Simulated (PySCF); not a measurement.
# C4H2: excited-state relaxation, vibronic structure

What do calculations give for the excited-state relaxation, vibronic structure of C4H2 (`C#CC#C`)?

Computed with PySCF 2.14.0 and routines of our own; the level stands in each step. Atoms count from 0.

### Step 1. The system as given

6 atoms, charge 0, multiplicity 1; geometry from: GFN2-xTB.

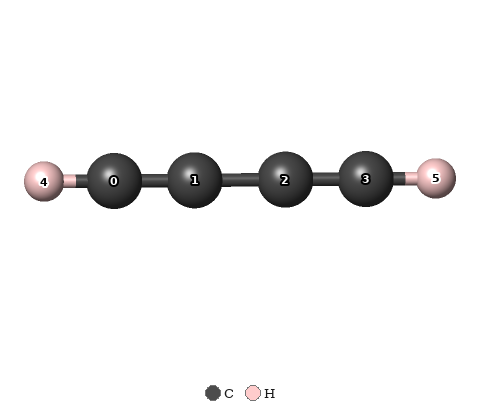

The starting geometry (carbon dark grey, hydrogen pink).

### Step 2. Geometry optimisation at CAM-B3LYP/6-31+G*

The job: settings as JSON, then the geometry in Å.

```
{"job": {"xc": "CAM-B3LYP", "basis": "6-31+G*", "grid": 1, "kind": "geom"}, "charge": 0, "multiplicity": 1}
C      0.191765     1.497905     1.127718
C      0.069278     0.540924     0.407775
C     -0.068652    -0.540272    -0.406138
C     -0.190228    -1.497072    -1.126535
H      0.297804     2.331024     1.755248
H     -0.296844    -2.330520    -1.753345
```

Started as:

```console
> OMP_NUM_THREADS=1 python excited_run.py task.json out
```

One launch serves the whole session: the jobs run in the order shown.

Output:

```text
step   0  E = -153.38940241  max force = 0.012772
step   1  E = -153.39023439  max force = 0.002431
step   2  E = -153.39024284  max force = 0.000140
optimisation converged
```

It took 4.9 s on 1 thread of Intel Xeon Platinum 8375C at 2.90GHz, shared host; peak memory 0.39 GiB.

Relaxation path:

```csv
step,energy from step 0 (eV),largest force component (eV/Å)
0,0.0000,0.6568
1,-0.0226,0.1250
2,-0.0229,0.0072
```

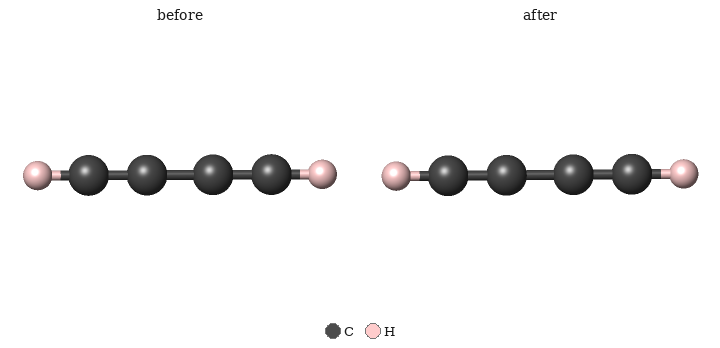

The geometry before (left) and after (right).

Close pairs (by a distance rule), those that changed most:

```csv
bond,before (Å),after (Å),change (Å)
C3–H5,1.048,1.067,+0.019
C0–H4,1.048,1.067,+0.019
C1–C2,1.360,1.376,+0.016
C0–C1,1.204,1.207,+0.003
C2–C3,1.204,1.207,+0.003
```

The final coordinates are the input of the step that follows.

```csv
at the end point,value
point group (found at 0.08 Å tolerance),Dinfh
"rotational constants (GHz, main isotopes)","4.386, 4.386"
dipole moment (D),0.00
```

### Step 3. Excited-state relaxation: TDA CAM-B3LYP/6-31+G*

The job: settings as JSON, then the geometry in Å.

```
{"job": {"kind": "xopt", "state": "S1", "method": "TDA", "freq": true, "xc": "CAM-B3LYP", "basis": "6-31+G*", "grid": 1}, "charge": 0, "multiplicity": 1}
C      0.163881     1.508219     1.127813
C      0.038627     0.547609     0.408589
C     -0.104129    -0.548282    -0.411966
C     -0.230166    -1.509146    -1.130711
H      0.273824     2.357675     1.764887
H     -0.339991    -2.358626    -1.767774
```

Level: TDA CAM-B3LYP/6-31+G* excited-state geometry optimisation, gas phase.

Output:

```text
final grid: 25664 points
cycle   1  E = -153.3706837623  dE =  6.164e-01  |g| = 2.571e-01  |ddm| = 2.771e+02
cycle   2  E = -153.3869505526  dE = -1.627e-02  |g| = 1.076e-01  |ddm| = 1.399e+01
cycle   3  E = -153.3900815023  dE = -3.131e-03  |g| = 2.253e-02  |ddm| = 9.475e-01
cycle   4  E = -153.3901596948  dE = -7.819e-05  |g| = 1.840e-02  |ddm| = 9.370e-01
cycle   5  E = -153.3902387759  dE = -7.908e-05  |g| = 3.945e-03  |ddm| = 9.635e-02
cycle   6  E = -153.3902428200  dE = -4.044e-06  |g| = 1.486e-04  |ddm| = 4.281e-02
cycle   7  E = -153.3902428402  dE = -2.020e-08  |g| = 4.223e-05  |ddm| = 3.110e-03
cycle   8  E = -153.3902428411  dE = -9.247e-10  |g| = 2.375e-06  |ddm| = 1.267e-03
converged SCF energy = -153.3902428411

vertical S1 at the ground-state geometry: 4.8868 eV
step    E(state)/Eh    max force   excitation/eV  root
  0    -153.20240569   0.194784     5.0583      1
  1    -153.22823325   0.026843     3.6463      1
  2    -153.23176590   0.018654     3.6567      1
  3    -153.23876608   0.036478     3.2246      1
  4    -153.24010687   0.023151     2.9153      1
  5    -153.24118679   0.011416     2.8924      1
  6    -153.24165949   0.007365     2.8626      1
  7    -153.22344737   0.050908     1.5377      1
  8    -153.24339085   0.021000     2.1854      1
  9    -153.24442502   0.007675     2.6153      1
 10    -153.24533870   0.008753     2.4560      1
 11    -153.24560227   0.009582     2.1632      1
 12    -153.24613450   0.004616     2.3111      1
 13    -153.24634867   0.003913     2.3189      1
 14    -153.24651813   0.002067     2.3236      1
 15    -153.24652331   0.000821     2.3333      1
 16    -153.24652531   0.000178     2.3364      1
optimisation converged
vertical emission 2.3364 eV, adiabatic 3.9108 eV, Stokes shift 2.5505 eV, reorganisation 0.9761 (excited) and 1.5744 eV (ground)
zero-point change -0.1406 eV, 0-0 energy 3.7701 eV
frequencies of the excited state (cm-1): 226 231 411 550 616 774 969 977 1605 2171 3250 3251
```

Run time: 3.3 min. Hardware: 1 thread of Intel Xeon Platinum 8375C at 2.90GHz, shared host; peak memory 0.45 GiB.

From this job:

```csv
quantity,value
"vertical absorption, S1",4.89 eV
"adiabatic energy, S1",3.91 eV
"vertical emission, S1",2.34 eV
"Stokes shift, S1",2.55 eV
"geometry moved (RMSD), S1",0.383 Å
```

Bonds of the start that changed most:

```csv
bond,start (Å),end (Å)
C0–C1,1.206,1.293
C2–C3,1.206,1.293
C1–C2,1.377,1.296
C0–H4,1.067,1.085
C3–H5,1.067,1.085
```

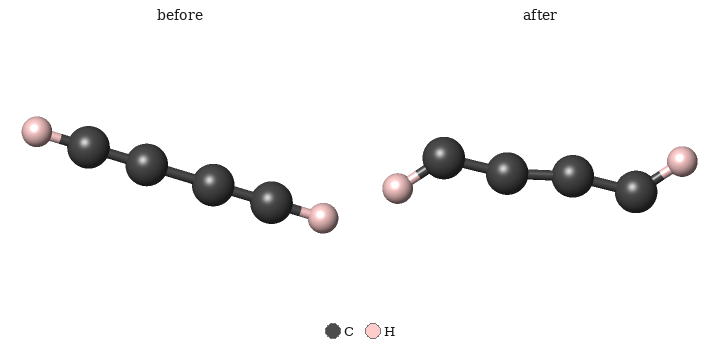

Before and after.

The fields below are evaluated on a grid from the run's orbitals.

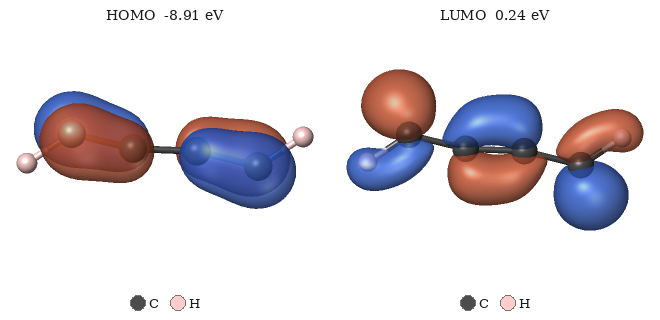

Frontier orbitals at CAM-B3LYP/6-31+G*; each surface holds 70 % of the orbital's density, blue and red mark the sign.

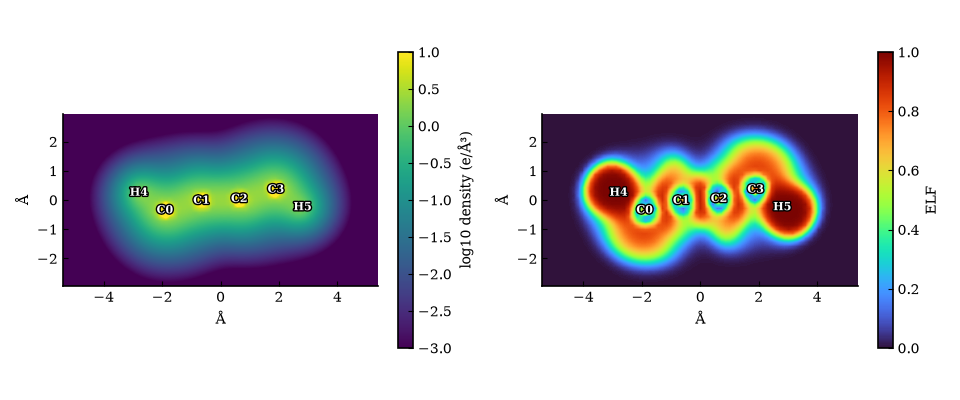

Density (left) and ELF (right) in a plane through or near 6 of the atoms.

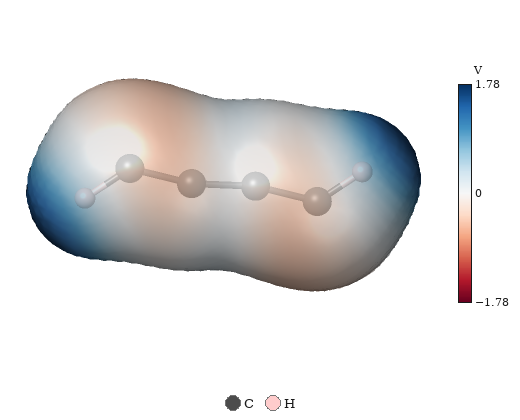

The potential that a unit positive charge feels on the 0.002 e/bohr³ surface, from -0.49 V near C0 to 1.78 V near H4.

### Step 4. Excited-state relaxation: UKS CAM-B3LYP/6-31+G*

The job: settings as JSON, then the geometry in Å.

```
{"job": {"kind": "xopt", "state": "T1", "method": "UKS", "freq": true, "xc": "CAM-B3LYP", "basis": "6-31+G*", "grid": 1}, "charge": 0, "multiplicity": 1}
C      0.163881     1.508219     1.127813
C      0.038627     0.547609     0.408589
C     -0.104129    -0.548282    -0.411966
C     -0.230166    -1.509146    -1.130711
H      0.273824     2.357675     1.764887
H     -0.339991    -2.358626    -1.767774
```

Level: UKS CAM-B3LYP/6-31+G* excited-state geometry optimisation, gas phase.

Output:

```text
final grid: 25664 points
cycle   1  E = -153.3706837623  dE =  6.164e-01  |g| = 2.571e-01  |ddm| = 2.771e+02
cycle   2  E = -153.3869505526  dE = -1.627e-02  |g| = 1.076e-01  |ddm| = 1.399e+01
cycle   3  E = -153.3900815023  dE = -3.131e-03  |g| = 2.253e-02  |ddm| = 9.475e-01
cycle   4  E = -153.3901596948  dE = -7.819e-05  |g| = 1.840e-02  |ddm| = 9.370e-01
cycle   5  E = -153.3902387759  dE = -7.908e-05  |g| = 3.945e-03  |ddm| = 9.635e-02
cycle   6  E = -153.3902428200  dE = -4.044e-06  |g| = 1.486e-04  |ddm| = 4.281e-02
cycle   7  E = -153.3902428402  dE = -2.020e-08  |g| = 4.223e-05  |ddm| = 3.110e-03
cycle   8  E = -153.3902428411  dE = -9.247e-10  |g| = 2.375e-06  |ddm| = 1.267e-03
converged SCF energy = -153.3902428411

vertical T1 at the ground-state geometry: 4.2717 eV
step    E(state)/Eh    max force   <S^2>
  0    -153.22469813   0.202856    2.0088
  1    -153.25521273   0.028218    2.0091
  2    -153.25743619   0.022139    2.0091
  3    -153.26037645   0.019945    2.0092
  4    -153.26320661   0.014731    2.0096
  5    -153.25583360   0.062553    2.0152
  6    -153.26658637   0.024003    2.0126
  7    -153.26758248   0.011006    2.0125
  8    -153.26845963   0.010850    2.0129
  9    -153.26897591   0.014478    2.0118
 10    -153.26937133   0.010459    2.0094
 11    -153.26957908   0.003725    2.0090
 12    -153.26965863   0.002190    2.0085
 13    -153.26971332   0.003043    2.0082
 14    -153.26975894   0.002355    2.0081
 15    -153.26977234   0.000635    2.0081
 16    -153.26977537   0.000221    2.0081
optimisation converged
vertical emission 1.9804 eV, adiabatic 3.2781 eV, Stokes shift 2.2913 eV, reorganisation 0.9936 (excited) and 1.2977 eV (ground)
zero-point change -0.1447 eV, 0-0 energy 3.1334 eV
frequencies of the excited state (cm-1): 233 245 336 603 651 692 809 996 1549 2231 3309 3310
```

It took 2.5 min on 1 thread of Intel Xeon Platinum 8375C at 2.90GHz, shared host; peak memory 0.45 GiB.

In short:

```csv
quantity,value
"vertical gap at the ground-state geometry, T1",4.27 eV
"adiabatic energy, T1",3.28 eV
"vertical gap at the relaxed geometry, T1",1.98 eV
"difference of the two gaps, T1",2.29 eV
"geometry moved (RMSD), T1",0.370 Å
```

Bonds of the start that changed most:

```csv
bond,start (Å),end (Å)
C1–C2,1.377,1.288
C2–C3,1.206,1.288
C0–C1,1.206,1.287
C0–H4,1.067,1.080
C3–H5,1.067,1.080
```

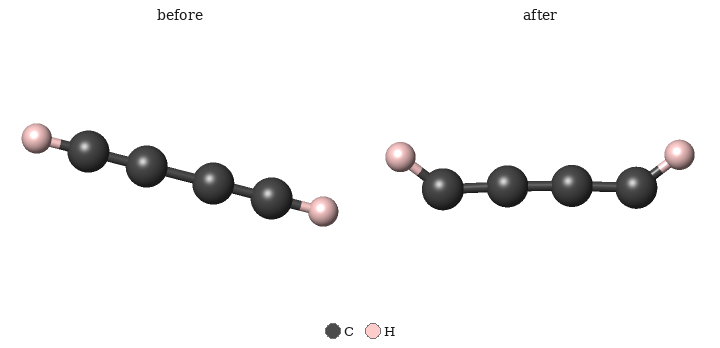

Before and after.

### Step 5. Excited-state relaxation: TDA CAM-B3LYP/6-31+G*

The job: settings as JSON, then the geometry in Å.

```
{"job": {"kind": "xopt", "state": "T1", "method": "TDA", "xc": "CAM-B3LYP", "basis": "6-31+G*", "grid": 1}, "charge": 0, "multiplicity": 1}
C      0.163881     1.508219     1.127813
C      0.038627     0.547609     0.408589
C     -0.104129    -0.548282    -0.411966
C     -0.230166    -1.509146    -1.130711
H      0.273824     2.357675     1.764887
H     -0.339991    -2.358626    -1.767774
```

Method: TDA CAM-B3LYP/6-31+G* excited-state geometry optimisation, gas phase.

Output:

```text
final grid: 25664 points
cycle   1  E = -153.3706837623  dE =  6.164e-01  |g| = 2.571e-01  |ddm| = 2.771e+02
cycle   2  E = -153.3869505526  dE = -1.627e-02  |g| = 1.076e-01  |ddm| = 1.399e+01
cycle   3  E = -153.3900815023  dE = -3.131e-03  |g| = 2.253e-02  |ddm| = 9.475e-01
cycle   4  E = -153.3901596948  dE = -7.819e-05  |g| = 1.840e-02  |ddm| = 9.370e-01
cycle   5  E = -153.3902387759  dE = -7.908e-05  |g| = 3.945e-03  |ddm| = 9.635e-02
cycle   6  E = -153.3902428200  dE = -4.044e-06  |g| = 1.486e-04  |ddm| = 4.281e-02
cycle   7  E = -153.3902428402  dE = -2.020e-08  |g| = 4.223e-05  |ddm| = 3.110e-03
cycle   8  E = -153.3902428411  dE = -9.247e-10  |g| = 2.375e-06  |ddm| = 1.267e-03
converged SCF energy = -153.3902428411

vertical T1 at the ground-state geometry: 3.9227 eV
step    E(state)/Eh    max force   excitation/eV  root
  0    -153.23791017   0.190786     4.0921      1
  1    -153.25820370   0.033997     2.6687      1
  2    -153.26187931   0.024937     2.8072      1
  3    -153.26400006   0.017353     2.7702      1
  4    -153.26750147   0.042792     2.1303      1
  5    -153.26901815   0.002924     2.4860      1
  6    -153.26984071   0.004316     2.3473      1
  7    -153.27020911   0.005548     2.1604      1
  8    -153.27043610   0.004586     2.1717      1
  9    -153.27072658   0.002389     2.1249      1
 10    -153.27080604   0.001845     2.1625      1
 11    -153.27085356   0.001014     2.1624      1
 12    -153.27087432   0.000293     2.1542      1
 13    -153.27087728   0.000176     2.1463      1
optimisation converged
vertical emission 2.1463 eV, adiabatic 3.2481 eV, Stokes shift 1.7764 eV, reorganisation 0.6745 (excited) and 1.1018 eV (ground)
```

It took 44 s on 1 thread of Intel Xeon Platinum 8375C at 2.90GHz, shared host; peak memory 0.45 GiB.

Key values:

```csv
quantity,value
"vertical gap at the ground-state geometry, T1",3.92 eV
"adiabatic energy, T1",3.25 eV
"vertical gap at the relaxed geometry, T1",2.15 eV
"difference of the two gaps, T1",1.78 eV
"geometry moved (RMSD), T1",0.326 Å
```

Bonds of the start that changed most:

```csv
bond,start (Å),end (Å)
C1–C2,1.377,1.301
C2–C3,1.206,1.280
C0–C1,1.206,1.279
C3–H5,1.067,1.078
C0–H4,1.067,1.078
```

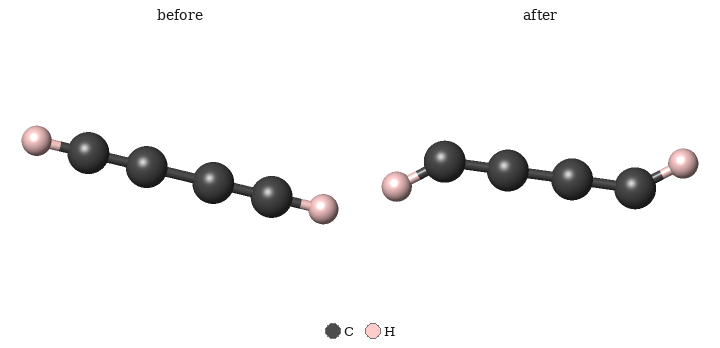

Before and after.

### Step 6. Vibronic structure: TDA CAM-B3LYP/6-31+G*

The job: settings as JSON, then the geometry in Å.

```
{"job": {"kind": "vib", "tda": true, "freq": true, "xc": "CAM-B3LYP", "basis": "6-31+G*", "grid": 1}, "charge": 0, "multiplicity": 1}
C      0.163881     1.508219     1.127813
C      0.038627     0.547609     0.408589
C     -0.104129    -0.548282    -0.411966
C     -0.230166    -1.509146    -1.130711
H      0.273824     2.357675     1.764887
H     -0.339991    -2.358626    -1.767774
```

Level: TDA CAM-B3LYP/6-31+G* vertical-gradient vibronic structure (displaced harmonic oscillators, Condon), gas phase.

Output:

```text
final grid: 25664 points
cycle   1  E = -153.3706837623  dE =  6.164e-01  |g| = 2.571e-01  |ddm| = 2.771e+02
cycle   2  E = -153.3869505526  dE = -1.627e-02  |g| = 1.076e-01  |ddm| = 1.399e+01
cycle   3  E = -153.3900815023  dE = -3.131e-03  |g| = 2.253e-02  |ddm| = 9.475e-01
cycle   4  E = -153.3901596948  dE = -7.819e-05  |g| = 1.840e-02  |ddm| = 9.370e-01
cycle   5  E = -153.3902387759  dE = -7.908e-05  |g| = 3.945e-03  |ddm| = 9.635e-02
cycle   6  E = -153.3902428200  dE = -4.044e-06  |g| = 1.486e-04  |ddm| = 4.281e-02
cycle   7  E = -153.3902428402  dE = -2.020e-08  |g| = 4.223e-05  |ddm| = 3.110e-03
cycle   8  E = -153.3902428411  dE = -9.247e-10  |g| = 2.375e-06  |ddm| = 1.267e-03
converged SCF energy = -153.3902428411

Singlet excitations (eV, f): 4.887 (0.0000)  5.069 (0.0000)  5.069 (0.0000)  7.284 (0.0000)  7.304 (0.0000)  7.304 (0.0000)

State S1  4.8868 eV  f = 0.00000  H->L 0.43, H-1->L+1 0.43
  relaxed dipole 0.001 D, largest gradient of the excitation energy 0.1503 Eh/bohr
  mode    cm-1        S   lambda/meV  Raman
   11   2346.4    1.6950     493.1   1.000
   13   3501.3    0.0528      22.9   0.069
    9    921.0    0.0167       1.9   0.002
  reorganisation energy 0.5180 eV, total S 1.765, 0-0 4.3688 eV
  absorption maximum 4.659 eV, width 0.884 eV

State T1  3.9226 eV  f = 0.00000  H->L+1 0.41, H-1->L 0.41
  relaxed dipole 0.000 D, largest gradient of the excitation energy 0.1492 Eh/bohr
  mode    cm-1        S   lambda/meV  Raman
   11   2346.4    1.7025     495.3   1.000
   13   3501.3    0.0537      23.3   0.070
  reorganisation energy 0.5189 eV, total S 1.758, 0-0 3.4037 eV
  absorption maximum 3.694 eV, width 0.886 eV
```

Wall time 5.7 s (1 thread of Intel Xeon Platinum 8375C at 2.90GHz, shared host); peak memory 0.45 GiB.

### Step 7. Results

| quantity | value |
| --- | --- |
| point group | Dinfh |
| rotational constants (main isotopes) | 4.39, 4.39 GHz |
| vertical absorption, S1 (step 3, TDA CAM-B3LYP/6-31+G*) | 4.89 eV |
| adiabatic energy, S1 (step 3, TDA CAM-B3LYP/6-31+G*) | 3.91 eV |
| vertical emission, S1 (step 3, TDA CAM-B3LYP/6-31+G*) | 2.34 eV |
| Stokes shift, S1 (step 3, TDA CAM-B3LYP/6-31+G*) | 2.55 eV |
| potential on the surface of density 0.002 e/bohr³, 1st and 99th percentile | -0.49 V and 1.78 V |
| vertical gap at the ground-state geometry, T1 (step 4, UKS CAM-B3LYP/6-31+G*) | 4.27 eV |
| adiabatic energy, T1 (step 4, UKS CAM-B3LYP/6-31+G*) | 3.28 eV |
| vertical gap at the relaxed geometry, T1 (step 4, UKS CAM-B3LYP/6-31+G*) | 1.98 eV |
| difference of the two gaps, T1 (step 4, UKS CAM-B3LYP/6-31+G*) | 2.29 eV |
| vertical gap at the ground-state geometry, T1 (step 5, TDA CAM-B3LYP/6-31+G*) | 3.92 eV |
| adiabatic energy, T1 (step 5, TDA CAM-B3LYP/6-31+G*) | 3.25 eV |
| vertical gap at the relaxed geometry, T1 (step 5, TDA CAM-B3LYP/6-31+G*) | 2.15 eV |
| difference of the two gaps, T1 (step 5, TDA CAM-B3LYP/6-31+G*) | 1.78 eV |
| S1: vertical, reorganisation, 0-0, total S (step 6, TDA CAM-B3LYP/6-31+G*, modes from CAM-B3LYP/6-31+G*) | 4.89, 0.52, 4.37 eV; 1.8 |
| T1: vertical, reorganisation, 0-0, total S (step 6, TDA CAM-B3LYP/6-31+G*, modes from CAM-B3LYP/6-31+G*) | 3.92, 0.52, 3.40 eV; 1.8 |

What this shows: Over 2 steps the energy fell by 0.023 eV; of the close pairs, C3–H5 changed most, 1.048 to 1.067 Å. In steps 3, 4, 5 the harmonic model is doubtful. In step 3 (excited-state relaxation), among the bonds C0–C1 changes most, from 1.206 to 1.293 Å. The atoms move far more than that, so angles or torsions carry the main change. In step 4 (excited-state relaxation), among the bonds C1–C2 changes most, from 1.377 to 1.288 Å. Where no frequencies were run, the relaxed excited state may be a saddle. In step 5 (excited-state relaxation), among the bonds C1–C2 changes most, from 1.377 to 1.301 Å. The vibronic model keeps the ground-state modes and shifts them along the gradient alone, so it can miss much of the relaxation that a full optimisation finds. ΔSCF (UKS) and response values aren't on one footing and may follow different states, so their differences aren't method errors alone, and singlets and triplets from the two don't rank.
